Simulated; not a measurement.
# Run report: Al2N2H4F4, molecular dynamics (part 2 of 2)

Continued. System: Al2N2H4F4, SMILES [F][Al-]1([F])[NH2+][Al-]([F])([F])[NH2+]1. Method: RKS BLYP-d3bj/def2-SVP. The geometry comes from this level: PBE0-D4/def2-TZVP.

Geometry of the input (Å):
```
F  0.6847  -0.7282  2.4179
Al 0.9369  -0.6250  0.7898
F  2.2930  -1.2583  0.0932
N  0.6385  1.1759  0.1732
Al -0.9371  0.6250  -0.7896
F  -2.2924  1.2577  -0.0912
F  -0.6866  0.7293  -2.4180
N  -0.6381  -1.1761  -0.1738
H  0.4678  1.8518  0.9107
H  1.3798  1.5512  -0.4094
H  -1.3794  -1.5517  0.4086
H  -0.4670  -1.8517  -0.9114
```

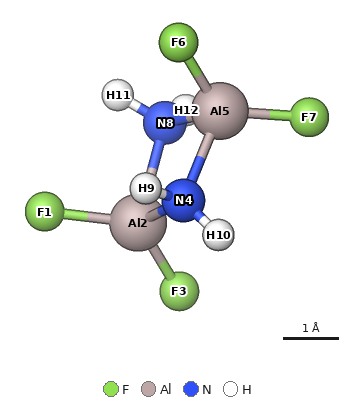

**Figure 1.** The geometry at step 20 of the log (ball-and-stick view, seen at a tilt; atoms are numbered from 1 in the order of the input).

## Trajectory as extended XYZ, continued
```
12
Properties=species:S:1:pos:R:3:forces:R:3 step=9 time_fs=9.0 energy=-27103.03618 temperature=356.2
F     0.6261   -0.7598    2.4472    0.3368   0.1759  -1.2847
Al    0.9619   -0.5897    0.7526   -0.1859  -0.8788   1.0477
F     2.3329   -1.2693    0.0414   -0.1555   0.2219   0.1788
N     0.5903    1.2192    0.1734    1.3074  -0.1678   0.2558
Al   -0.9146    0.6244   -0.7681   -0.8445  -0.0625  -1.4220
F    -2.2861    1.2555   -0.0728   -0.4611   0.3608   0.2521
F    -0.6454    0.6798   -2.4269    0.0005   0.0676  -0.0138
N    -0.7130   -1.1632   -0.1663    1.3272   0.4107   0.5300
H     0.3524    1.8040    0.9672   -0.1151   0.5556   0.5358
H     1.4277    1.6269   -0.2729   -0.2749   0.1123  -0.1457
H    -1.2442   -1.4045    0.6625   -0.8152  -0.4572   0.2997
H    -0.6375   -1.9580   -0.7965   -0.1198  -0.3384  -0.2336
12
Properties=species:S:1:pos:R:3:forces:R:3 step=10 time_fs=10.0 energy=-27102.99427 temperature=325.5
F     0.6201   -0.7631    2.4485    0.3775   0.1991  -1.4089
Al    0.9642   -0.5869    0.7499   -0.1385  -0.9726   1.0954
F     2.3378   -1.2705    0.0356   -0.2715   0.2894   0.2446
N     0.5901    1.2257    0.1744   -0.0198  -0.6201   1.2035
Al   -0.9130    0.6242   -0.7677   -0.9480  -0.0216  -1.4521
F    -2.2871    1.2563   -0.0699   -0.3719   0.3312   0.1995
F    -0.6407    0.6744   -2.4286   -0.0117   0.0732   0.0638
N    -0.7190   -1.1621   -0.1627    1.5260   0.4245   0.2530
H     0.3414    1.8088    0.9769   -0.0609   0.3158   0.2643
H     1.3982    1.6300   -0.2493    0.9857   0.7285  -0.8369
H    -1.2370   -1.4033    0.6635   -1.0370  -0.4409   0.7233
H    -0.6706   -1.9727   -0.7738   -0.0298  -0.3066  -0.3495
12
Properties=species:S:1:pos:R:3:forces:R:3 step=11 time_fs=11.0 energy=-27102.94655 temperature=292.3
F     0.6144   -0.7662    2.4491    0.4162   0.2189  -1.5020
Al    0.9664   -0.5843    0.7476   -0.0935  -1.0545   1.1269
F     2.3425   -1.2715    0.0299   -0.3789   0.3508   0.3065
N     0.5899    1.2317    0.1763   -1.0171  -0.8555   2.0105
Al   -0.9118    0.6239   -0.7677   -1.0441   0.0251  -1.4515
F    -2.2882    1.2573   -0.0669   -0.2835   0.3005   0.1429
F    -0.6360    0.6691   -2.4303   -0.0231   0.0801   0.1264
N    -0.7240   -1.1608   -0.1589    1.4217   0.1007   0.2775
H     0.3297    1.8166    0.9891    0.0400   0.0152  -0.1066
H     1.3781    1.6401   -0.2337    1.8539   1.1770  -1.2959
H    -1.2397   -1.4062    0.6714   -0.9442  -0.2804   0.6817
H    -0.7039   -1.9904   -0.7544    0.0525  -0.0779  -0.3165
12
Properties=species:S:1:pos:R:3:forces:R:3 step=12 time_fs=12.0 energy=-27102.95368 temperature=295.8
F     0.6088   -0.7692    2.4490    0.4528   0.2348  -1.5645
Al    0.9686   -0.5822    0.7457   -0.0525  -1.1217   1.1437
F     2.3470   -1.2723    0.0245   -0.4763   0.4049   0.3634
N     0.5890    1.2372    0.1795   -0.8999  -0.5917   2.1421
Al   -0.9110    0.6236   -0.7683   -1.1317   0.0736  -1.4237
F    -2.2894    1.2584   -0.0638   -0.1987   0.2695   0.0834
F    -0.6313    0.6639   -2.4319   -0.0337   0.0876   0.1733
N    -0.7280   -1.1593   -0.1549    1.0532  -0.4475   0.5993
H     0.3185    1.8245    1.0003    0.1386  -0.2175  -0.4053
H     1.3758    1.6614   -0.2305    1.5987   1.0519  -1.1538
H    -1.2515   -1.4118    0.6858   -0.5903  -0.0075   0.2395
H    -0.7368   -2.0088   -0.7380    0.1396   0.2637  -0.1974
12
Properties=species:S:1:pos:R:3:forces:R:3 step=13 time_fs=13.0 energy=-27102.97882 temperature=312.0
F     0.6034   -0.7722    2.4480    0.4865   0.2469  -1.5992
Al    0.9708   -0.5805    0.7442   -0.0153  -1.1723   1.1464
F     2.3513   -1.2729    0.0191   -0.5639   0.4521   0.4144
N     0.5875    1.2423    0.1843    0.1216   0.0390   1.6285
Al   -0.9105    0.6233   -0.7694   -1.2042   0.1188  -1.3689
F    -2.2908    1.2596   -0.0607   -0.1183   0.2382   0.0225
F    -0.6267    0.6587   -2.4335   -0.0433   0.0952   0.2055
N    -0.7313   -1.1582   -0.1505    0.5957  -0.9896   1.0179
H     0.3086    1.8304    1.0076    0.1973  -0.3158  -0.5336
H     1.3887    1.6928   -0.2383    0.4677   0.4208  -0.5389
H    -1.2689   -1.4175    0.7026   -0.1584   0.2827  -0.3116
H    -0.7683   -2.0247   -0.7235    0.2347   0.5840  -0.0829
12
Properties=species:S:1:pos:R:3:forces:R:3 step=14 time_fs=14.0 energy=-27102.95852 temperature=298.0
F     0.5983   -0.7750    2.4462    0.5161   0.2563  -1.6096
Al    0.9730   -0.5791    0.7431    0.0179  -1.2055   1.1340
F     2.3553   -1.2733    0.0140   -0.6426   0.4929   0.4592
N     0.5861    1.2473    0.1901    1.2161   0.5884   0.8722
Al   -0.9105    0.6231   -0.7710   -1.2518   0.1560  -1.2844
F    -2.2922    1.2610   -0.0575   -0.0418   0.2066  -0.0381
F    -0.6221    0.6535   -2.4349   -0.0518   0.1024   0.2252
N    -0.7341   -1.1577   -0.1454    0.2138  -1.3266   1.3501
H     0.3006    1.8333    1.0098    0.1965  -0.2670  -0.4647
H     1.4061    1.7283   -0.2513   -0.6915  -0.2818   0.1146
H    -1.2878   -1.4205    0.7163    0.1913   0.5068  -0.7181
H    -0.7976   -2.0350   -0.7098    0.3279   0.7714  -0.0405
12
Properties=species:S:1:pos:R:3:forces:R:3 step=15 time_fs=15.0 energy=-27102.91442 temperature=267.0
F     0.5935   -0.7776    2.4437    0.5407   0.2636  -1.5985
Al    0.9752   -0.5782    0.7424    0.0451  -1.2203   1.1053
F     2.3589   -1.2734    0.0092   -0.7129   0.5281   0.4978
N     0.5855    1.2528    0.1966    1.9213   0.7993   0.1420
Al   -0.9109    0.6230   -0.7730   -1.2675   0.1811  -1.1672
F    -2.2936    1.2625   -0.0544    0.0308   0.1744  -0.0972
F    -0.6175    0.6484   -2.4362   -0.0592   0.1091   0.2343
N    -0.7369   -1.1582   -0.1394   -0.0006  -1.3589   1.5151
H     0.2944    1.8336    1.0076    0.1332  -0.0959  -0.2233
H     1.4170    1.7611   -0.2632   -1.4136  -0.7743   0.5572
H    -1.3049   -1.4187    0.7232    0.3793   0.6252  -0.8661
H    -0.8238   -2.0379   -0.6965    0.4033   0.7686  -0.0995
12
Properties=species:S:1:pos:R:3:forces:R:3 step=16 time_fs=16.0 energy=-27102.90033 temperature=257.1
F     0.5889   -0.7802    2.4403    0.5596   0.2691  -1.5668
Al    0.9774   -0.5778    0.7421    0.0635  -1.2162   1.0598
F     2.3622   -1.2733    0.0046   -0.7744   0.5576   0.5300
N     0.5863    1.2589    0.2031    2.1678   0.6708  -0.4405
Al   -0.9118    0.6229   -0.7755   -1.2504   0.1928  -1.0172
F    -2.2951    1.2640   -0.0513    0.0987   0.1420  -0.1540
F    -0.6129    0.6433   -2.4374   -0.0651   0.1154   0.2341
N    -0.7396   -1.1596   -0.1324   -0.0076  -1.0783   1.4885
H     0.2896    1.8329    1.0032    0.0255   0.1342   0.1110
H     1.4142    1.7865   -0.2698   -1.6426  -0.9919   0.7434
H    -1.3184   -1.4108    0.7218    0.3783   0.6301  -0.7335
H    -0.8461   -2.0334   -0.6841    0.4468   0.5745  -0.2549
12
Properties=species:S:1:pos:R:3:forces:R:3 step=17 time_fs=17.0 energy=-27102.93366 temperature=281.7
F     0.5846   -0.7825    2.4361    0.5727   0.2725  -1.5142
Al    0.9796   -0.5777    0.7422    0.0716  -1.1929   0.9973
F     2.3651   -1.2729    0.0002   -0.8263   0.5808   0.5558
N     0.5885    1.2654    0.2094    1.9545   0.2980  -0.7394
Al   -0.9131    0.6229   -0.7783   -1.2039   0.1925  -0.8383
F    -2.2964    1.2657   -0.0484    0.1602   0.1098  -0.2080
F    -0.6083    0.6383   -2.4385   -0.0697   0.1214   0.2256
N    -0.7423   -1.1618   -0.1243    0.1998  -0.5573   1.2576
H     0.2849    1.8336    0.9999   -0.0826   0.3220   0.4034
H     1.3958    1.8024   -0.2692   -1.4161  -0.9261   0.6725
H    -1.3282   -1.3969    0.7133    0.1876   0.5314  -0.3456
H    -0.8642   -2.0235   -0.6742    0.4523   0.2479  -0.4667
12
Properties=species:S:1:pos:R:3:forces:R:3 step=18 time_fs=18.0 energy=-27102.98484 temperature=318.9
F     0.5806   -0.7848    2.4311    0.5804   0.2736  -1.4389
Al    0.9818   -0.5781    0.7426    0.0696  -1.1507   0.9177
F     2.3676   -1.2722   -0.0039   -0.8675   0.5970   0.5751
N     0.5921    1.2721    0.2151    1.2351  -0.2462  -0.5863
Al   -0.9149    0.6229   -0.7814   -1.1339   0.1840  -0.6383
F    -2.2977    1.2674   -0.0455    0.2136   0.0790  -0.2587
F    -0.6038    0.6333   -2.4394   -0.0735   0.1274   0.2094
N    -0.7449   -1.1643   -0.1153    0.5727   0.0454   0.8339
H     0.2795    1.8373    1.0004   -0.1339   0.3663   0.5134
H     1.3638    1.8094   -0.2622   -0.7398  -0.5455   0.3208
H    -1.3363   -1.3780    0.7016   -0.1498   0.3590   0.2061
H    -0.8779   -2.0112   -0.6687    0.4270  -0.0893  -0.6543
12
Properties=species:S:1:pos:R:3:forces:R:3 step=19 time_fs=19.0 energy=-27103.00413 temperature=333.4
F     0.5769   -0.7869    2.4255    0.5830   0.2722  -1.3388
Al    0.9841   -0.5790    0.7434    0.0592  -1.0906   0.8205
F     2.3697   -1.2712   -0.0077   -0.8967   0.6049   0.5881
N     0.5965    1.2786    0.2204    0.0423  -0.9295   0.0728
Al   -0.9170    0.6230   -0.7848   -1.0466   0.1710  -0.4269
F    -2.2989    1.2691   -0.0427    0.2567   0.0510  -0.3055
F    -0.5993    0.6284   -2.4403   -0.0769   0.1332   0.1863
N    -0.7471   -1.1668   -0.1058    0.9630   0.5155   0.3177
H     0.2728    1.8446    1.0059   -0.0948   0.2377   0.3899
H     1.3247    1.8112   -0.2522    0.3232   0.1512  -0.3072
H    -1.3458   -1.3556    0.6918   -0.5023   0.1704   0.7169
H    -0.8875   -1.9997   -0.6695    0.3899  -0.2871  -0.7139
12
Properties=species:S:1:pos:R:3:forces:R:3 step=20 time_fs=20.0 energy=-27102.98058 temperature=318.8
F     0.5735   -0.7889    2.4191    0.5812   0.2675  -1.2117
Al    0.9864   -0.5802    0.7445    0.0420  -1.0141   0.7059
F     2.3713   -1.2699   -0.0111   -0.9126   0.6039   0.5948
N     0.6010    1.2845    0.2258   -1.2289  -1.5859   0.9531
Al   -0.9196    0.6232   -0.7883   -0.9474   0.1559  -0.2132
F    -2.3000    1.2709   -0.0401    0.2878   0.0271  -0.3481
F    -0.5949    0.6236   -2.4411   -0.0805   0.1391   0.1568
N    -0.7486   -1.1689   -0.0960    1.1474   0.6980  -0.0861
H     0.2652    1.8541    1.0151    0.0173   0.0060   0.1129
H     1.2887    1.8145   -0.2451    1.3977   0.9331  -0.9997
H    -1.3601   -1.3315    0.6889   -0.6615   0.0278   0.9125
H    -0.8935   -1.9910   -0.6771    0.3577  -0.2585  -0.5772
12
Properties=species:S:1:pos:R:3:forces:R:3 step=21 time_fs=21.0 energy=-27102.97572 temperature=317.1
F     0.5704   -0.7908    2.4121    0.5752   0.2583  -1.0565
Al    0.9887   -0.5817    0.7458    0.0193  -0.9245   0.5755
F     2.3724   -1.2682   -0.0143   -0.9145   0.5941   0.5948
N     0.6046    1.2893    0.2319   -1.8116  -1.7650   1.4153
Al   -0.9225    0.6235   -0.7919   -0.8400   0.1395  -0.0038
F    -2.3009    1.2726   -0.0376    0.3055   0.0084  -0.3863
F    -0.5905    0.6188   -2.4418   -0.0847   0.1448   0.1225
N    -0.7494   -1.1706   -0.0863    0.9916   0.6183  -0.2187
H     0.2577    1.8637    1.0253    0.1491  -0.2158  -0.1734
H     1.2660    1.8267   -0.2475    1.7718   1.2422  -1.2572
H    -1.3808   -1.3071    0.6947   -0.4922  -0.0527   0.6588
H    -0.8960   -1.9847   -0.6902    0.3307  -0.0475  -0.2709
12
Properties=species:S:1:pos:R:3:forces:R:3 step=22 time_fs=22.0 energy=-27103.01628 temperature=344.7
F     0.5675   -0.7925    2.4045    0.5645   0.2441  -0.8744
Al    0.9911   -0.5836    0.7473   -0.0079  -0.8251   0.4312
F     2.3731   -1.2663   -0.0172   -0.9026   0.5761   0.5881
N     0.6069    1.2929    0.2389   -1.3739  -1.2291   1.0591
Al   -0.9257    0.6237   -0.7955   -0.7252   0.1221   0.1973
F    -2.3016    1.2744   -0.0354    0.3103  -0.0052  -0.4200
F    -0.5861    0.6141   -2.4424   -0.0899   0.1497   0.0859
N    -0.7494   -1.1718   -0.0767    0.5878   0.4505  -0.1246
H     0.2517    1.8713    1.0340    0.2471  -0.3437  -0.3540
H     1.2603    1.8508   -0.2620    1.1662   0.7589  -0.7940
H    -1.4062   -1.2833    0.7068   -0.0733  -0.1091   0.1082
H    -0.8953   -1.9789   -0.7060    0.2969   0.2107   0.0971
12
Properties=species:S:1:pos:R:3:forces:R:3 step=23 time_fs=23.0 energy=-27103.02894 temperature=353.5
F     0.5650   -0.7941    2.3966    0.5486   0.2252  -0.6687
Al    0.9934   -0.5858    0.7490   -0.0389  -0.7167   0.2740
F     2.3733   -1.2641   -0.0198   -0.8783   0.5511   0.5747
N     0.6084    1.2957    0.2467   -0.4678  -0.4113   0.1886
Al   -0.9291    0.6241   -0.7990   -0.6016   0.1049   0.3865
F    -2.3022    1.2762   -0.0334    0.3048  -0.0146  -0.4485
F    -0.5818    0.6095   -2.4430   -0.0963   0.1532   0.0511
N    -0.7491   -1.1728   -0.0672    0.1586   0.3647   0.0308
H     0.2480    1.8755    1.0392    0.2793  -0.3459  -0.3774
H     1.2657    1.8822   -0.2841    0.1622  -0.1187   0.0336
H    -1.4323   -1.2605    0.7200    0.3844  -0.1793  -0.4524
H    -0.8918   -1.9711   -0.7208    0.2450   0.3875   0.4078
12
Properties=species:S:1:pos:R:3:forces:R:3 step=24 time_fs=24.0 energy=-27102.98141 temperature=320.1
F     0.5627   -0.7956    2.3882    0.5267   0.2027  -0.4435
Al    0.9957   -0.5883    0.7508   -0.0742  -0.5979   0.1043
F     2.3731   -1.2616   -0.0221   -0.8431   0.5201   0.5549
N     0.6095    1.2982    0.2546    0.2998   0.1656  -0.7153
Al   -0.9328    0.6244   -0.8024   -0.4690   0.0888   0.5610
F    -2.3027    1.2780   -0.0316    0.2915  -0.0210  -0.4715
F    -0.5775    0.6050   -2.4435   -0.1040   0.1549   0.0223
N    -0.7486   -1.1734   -0.0577   -0.1199   0.4393   0.1268
H     0.2470    1.8765    1.0408    0.2378  -0.2322  -0.2457
H     1.2727    1.9124   -0.3059   -0.6253  -0.8635   0.7448
H    -1.4548   -1.2393    0.7289    0.7076  -0.2699  -0.8192
H    -0.8859   -1.9595   -0.7318    0.1721   0.4130   0.5812
12
Properties=species:S:1:pos:R:3:forces:R:3 step=25 time_fs=25.0 energy=-27102.92333 temperature=278.0
F     0.5607   -0.7970    2.3797    0.4990   0.1772  -0.2024
Al    0.9980   -0.5909    0.7526   -0.1158  -0.4671  -0.0754
F     2.3724   -1.2588   -0.0241   -0.7976   0.4838   0.5287
N     0.6108    1.3008    0.2620    0.7325   0.3412  -1.4161
Al   -0.9366    0.6248   -0.8056   -0.3296   0.0743   0.7185
F    -2.3030    1.2797   -0.0300    0.2721  -0.0250  -0.4892
F    -0.5733    0.6005   -2.4441   -0.1130   0.1552   0.0024
N    -0.7483   -1.1738   -0.0481   -0.1683   0.6732   0.1190
H     0.2483    1.8752    1.0401    0.1377  -0.0459  -0.0064
H     1.2737    1.9345   -0.3205   -1.0119  -1.2748   1.1479
H    -1.4705   -1.2208    0.7299    0.8117  -0.3669  -0.9123
H    -0.8784   -1.9440   -0.7372    0.0833   0.2748   0.5852
12
Properties=species:S:1:pos:R:3:forces:R:3 step=26 time_fs=26.0 energy=-27102.90273 temperature=262.4
F     0.5589   -0.7982    2.3710    0.4663   0.1491   0.0512
Al    1.0002   -0.5938    0.7544   -0.1649  -0.3241  -0.2605
F     2.3714   -1.2558   -0.0259   -0.7418   0.4426   0.4960
N     0.6126    1.3036    0.2685    0.8174   0.1787  -1.8047
Al   -0.9405    0.6252   -0.8085   -0.1875   0.0616   0.8571
F    -2.3031    1.2815   -0.0287    0.2472  -0.0268  -0.5019
F    -0.5692    0.5961   -2.4446   -0.1232   0.1545  -0.0069
N    -0.7480   -1.1737   -0.0384    0.0313   1.0157  -0.0139
H     0.2509    1.8735    1.0393    0.0188   0.1374   0.2483
H     1.2651    1.9443   -0.3242   -1.0209  -1.3414   1.2241
H    -1.4784   -1.2057    0.7222    0.6670  -0.4531  -0.7208
H    -0.8701   -1.9259   -0.7369   -0.0096   0.0058   0.4319
12
Properties=species:S:1:pos:R:3:forces:R:3 step=27 time_fs=27.0 energy=-27102.91769 temperature=272.1
F     0.5574   -0.7995    2.3624    0.4298   0.1188   0.3139
Al    1.0024   -0.5967    0.7561   -0.2213  -0.1707  -0.4451
F     2.3699   -1.2525   -0.0274   -0.6756   0.3965   0.4567
N     0.6150    1.3066    0.2737    0.5244  -0.2384  -1.7578
Al   -0.9446    0.6257   -0.8112   -0.0467   0.0507   0.9743
F    -2.3031    1.2832   -0.0276    0.2167  -0.0260  -0.5099
F    -0.5650    0.5918   -2.4451   -0.1347   0.1534  -0.0048
N    -0.7477   -1.1729   -0.0287    0.4534   1.3774  -0.2996
H     0.2536    1.8730    1.0409   -0.0651   0.2299   0.4042
H     1.2466    1.9413   -0.3162   -0.6746  -1.0589   0.9640
H    -1.4799   -1.1950    0.7075    0.2832  -0.5151  -0.2779
H    -0.8619   -1.9077   -0.7326   -0.0895  -0.3177   0.1821
12
Properties=species:S:1:pos:R:3:forces:R:3 step=28 time_fs=28.0 energy=-27102.92259 temperature=274.0
F     0.5561   -0.8006    2.3539    0.3912   0.0870   0.5821
Al    1.0046   -0.5998    0.7576   -0.2830  -0.0108  -0.6228
F     2.3681   -1.2491   -0.0286   -0.5985   0.3456   0.4108
N     0.6177    1.3094    0.2777   -0.1905  -0.8856  -1.1728
Al   -0.9486    0.6262   -0.8135    0.0896   0.0405   1.0677
F    -2.3031    1.2849   -0.0268    0.1801  -0.0213  -0.5135
F    -0.5610    0.5875   -2.4457   -0.1478   0.1523   0.0082
N    -0.7471   -1.1712   -0.0192    0.9881   1.6408  -0.7338
H     0.2558    1.8748    1.0464   -0.0747   0.1808   0.3854
H     1.2217    1.9282   -0.2989    0.0303  -0.4004   0.3422
H    -1.4788   -1.1892    0.6902   -0.2471  -0.5463   0.3015
H    -0.8545   -1.8925   -0.7265   -0.1378  -0.5828  -0.0549
12
Properties=species:S:1:pos:R:3:forces:R:3 step=29 time_fs=29.0 energy=-27102.87620 temperature=240.1
F     0.5550   -0.8017    2.3456    0.3521   0.0544   0.8510
Al    1.0066   -0.6028    0.7590   -0.3465   0.1503  -0.7872
F     2.3660   -1.2454   -0.0297   -0.5101   0.2899   0.3586
N     0.6204    1.3115    0.2809   -1.2163  -1.6949  -0.1578
Al   -0.9526    0.6266   -0.8154    0.2201   0.0296   1.1355
F    -2.3029    1.2867   -0.0263    0.1366  -0.0115  -0.5124
F    -0.5570    0.5834   -2.4462   -0.1630   0.1520   0.0308
N    -0.7459   -1.1683   -0.0102    1.3922   1.7015  -1.1972
H     0.2572    1.8784    1.0555   -0.0124   0.0168   0.2084
H     1.1970    1.9112   -0.2784    0.9816   0.5417  -0.5470
H    -1.4800   -1.1886    0.6758   -0.6914  -0.5475   0.7798
H    -0.8485   -1.8828   -0.7209   -0.1428  -0.6821  -0.1625
12
Properties=species:S:1:pos:R:3:forces:R:3 step=30 time_fs=30.0 energy=-27102.81287 temperature=196.1
F     0.5541   -0.8028    2.3379    0.3143   0.0212   1.1152
Al    1.0085   -0.6058    0.7600   -0.4084   0.3066  -0.9314
F     2.3637   -1.2417   -0.0306   -0.4102   0.2295   0.3003
N     0.6221    1.3126    0.2840   -2.0659  -2.2888   0.7517
Al   -0.9566    0.6271   -0.8169    0.3452   0.0173   1.1772
F    -2.3027    1.2884   -0.0260    0.0855   0.0044  -0.5067
F    -0.5531    0.5793   -2.4468   -0.1806   0.1529   0.0613
N    -0.7436   -1.1643   -0.0020    1.3763   1.5221  -1.4798
H     0.2585    1.8821    1.0667    0.0818  -0.1759  -0.0317
H     1.1817    1.8993   -0.2630    1.7277   1.3071  -1.2617
H    -1.4878   -1.1933    0.6688   -0.7588  -0.5177   0.8961
H    -0.8438   -1.8797   -0.7169   -0.1069  -0.5787  -0.0906
```

## Key numbers

| quantity | value |
| --- | --- |
| outcome | finished |
| mean temperature over the second half | 290 K |
| trajectory | 30 steps, 30 fs |
| ensemble | nvt_nose_hoover |
| temperature in the input | 500 K |
| time step | 1 fs |
| potential energy (last step) | −27102.8133 eV |
| mean-field energy (last step) | −27102.1867 eV |
| dispersion energy (last step) | −0.6266 eV |
| SCF solution under orbital rotations (last step) | stable |
| largest force (length of the vector) (last step) | 3.174 eV/Å |
| dipole moment (last step) | 0.91 D |
| hardware | 4 threads of Arm Neoverse V1, 23 GiB of memory available, shared host |
| wall time | 69 s (CPU time 4.4 min) |
| peak memory | 0.73 GiB |

## Notes

So short a trajectory is not equilibrated. The mean temperature stays far from the 500 K of the thermostat over the second half: the run isn't equilibrated.
